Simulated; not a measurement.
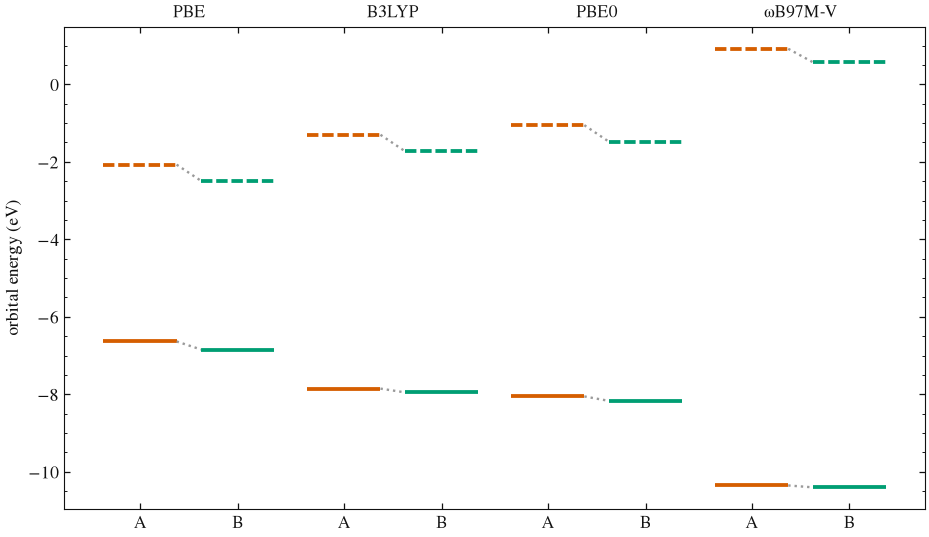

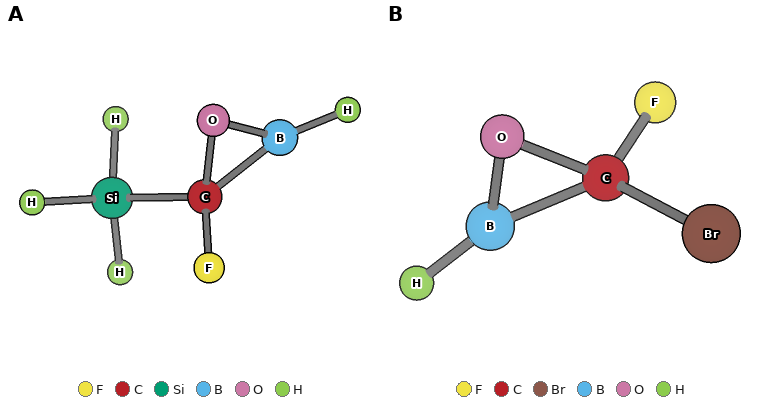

One change: A, CH₄BFOSi (SMILES F[C@]1([SiH3])BO1), becomes B, CHBBrFO (SMILES F[C@]1(Br)BO1). SiH₃ on C is replaced by Br. HOMO (solid) and LUMO (dashed) computed in def2-TZVPP at PBE0-D4/def2-TZVP geometries, both minima by their frequencies, gas phase. Empty levels above zero depend strongly on the basis.

**What does the change do to HOMO and LUMO?**

PBE: the HOMO falls by 0.21 eV, the LUMO falls by 0.42 eV, and the separation goes from 4.56 to 4.35 eV. B3LYP: the HOMO falls by 0.10 eV, the LUMO falls by 0.42 eV, and the separation goes from 6.55 to 6.22 eV. PBE0: the HOMO falls by 0.11 eV, the LUMO falls by 0.42 eV, and the separation goes from 7.00 to 6.69 eV. ωB97M-V: the HOMO falls by 0.05 eV, the LUMO falls by 0.34 eV, and the separation goes from 11.27 to 10.98 eV.

**Do the functionals agree on the effect?**

They agree on the direction for both levels; the HOMO shift lies between −0.21 and −0.05 eV and the LUMO shift between −0.42 and −0.34 eV, while the separations themselves differ by up to 6.7 eV between functionals.
